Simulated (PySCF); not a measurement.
## Run report: BF2, EPR calculation

BF2, multiplicity 2, SMILES F[B]F, computed with UKS B3LYP, pcH-1 on B F, non-relativistic, mean-field spin-orbit, GIAO (PySCF 2.14.0).

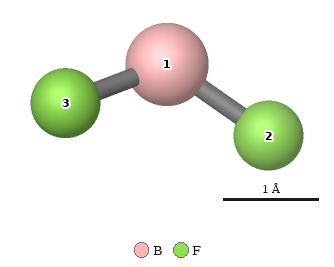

*The input geometry (ball-and-stick view, seen at a tilt; atoms are numbered from 1 in the order of the input).*

Bond lengths as drawn: B–F 1.31 Å.

Input file:
```
{"job": {"kind": "epr", "basis": "pcH-1"}, "charge": 0, "multiplicity": 2}
B     -0.247964     0.016260     0.348970
F     -1.004076    -0.751245    -0.388308
F      0.074063     1.217573    -0.049140
```

The first line tells a small driver script what to run in PySCF; the rest is the geometry in Å.

Run as:
```bash
OMP_NUM_THREADS=1 python <driver script> task.json out
```

The program's output:
```
UKS, coarse grid
  cycle   1  E = -224.51976790  |g| = 4.51e-01
  cycle   2  E = -224.41695351  |g| = 7.62e-01
  cycle   3  E = -224.58444535  |g| = 1.25e-02
  cycle   4  E = -224.58455320  |g| = 4.91e-03
  cycle   5  E = -224.58456560  |g| = 8.30e-04
  cycle   6  E = -224.58456629  |g| = 4.10e-04
UKS, final grid
  cycle   1  E = -224.58431332  |g| = 6.99e-04
  cycle   2  E = -224.58431308  |g| = 1.17e-03
  cycle   3  E = -224.58431345  |g| = 3.13e-05
  cycle   4  E = -224.58431345  |g| = 2.08e-05
internal stability: stable
E = -224.58431345 Eh   <S^2> = 0.7513 (exact 0.7500)
g shifts (ppm)      1          2          3
  rmc          -161       -161       -161
  gc             64         35         46
  oz_so       -3612       -529        431
  total       -3708       -655        316
hyperfine (MHz)  atom isotope    a_iso     a_fc   dipolar eigenvalues
    0   11B     842.19     842.19    -34.56    -29.02     63.58
    1   19F     559.96     559.96   -178.20   -130.37    308.57
    2   19F     559.89     559.89   -178.26   -130.45    308.71
```

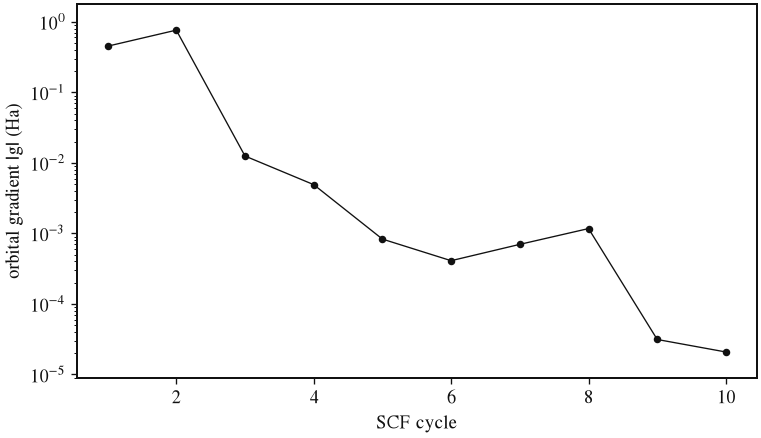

*Convergence of the self-consistent field: orbital gradient |g| against the SCF cycle.*

All cycles printed in the log are drawn one after another.

Results in brief:

| quantity | value |
| --- | --- |
| outcome | converged |
| total energy | −224.584313 hartree |
| ⟨S²⟩ | 0.751 |
| isotropic g | 2.0010 |
| hardware | 1 CPU thread, shared host |
| wall time | 3.9 s |
| peak memory | 0.45 GiB |

Hardware used: one thread of Arm Neoverse V1. The machine was shared with other jobs.
